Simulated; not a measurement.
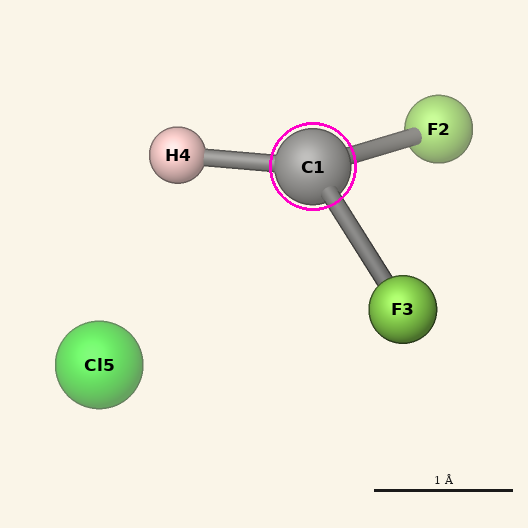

Source: calculation with the program.

Orthographic view. Distant atoms are faded towards the background colour. Geometry: atoms displaced at random (about 0.13 Å) from a stationary point of GFN2-xTB.

Q: Which atoms are bonded to the circled atom?

A: The circled atom is C1; it is bonded to F2, F3, H4.

Q: Which atom is nearest the viewer?

A: F3, 1.1 Å in front of the mean position.

Q: Of C1 and F2, which is nearer the viewer?

A: C1; the bond to F2 points away from the viewer, so it looks shorter than its 1.31 Å.

The CCSD(T)/def2-TZVPP run behind this (5 atoms in its input) took 61 s on 4 threads (processor not recorded). The program was a development build.
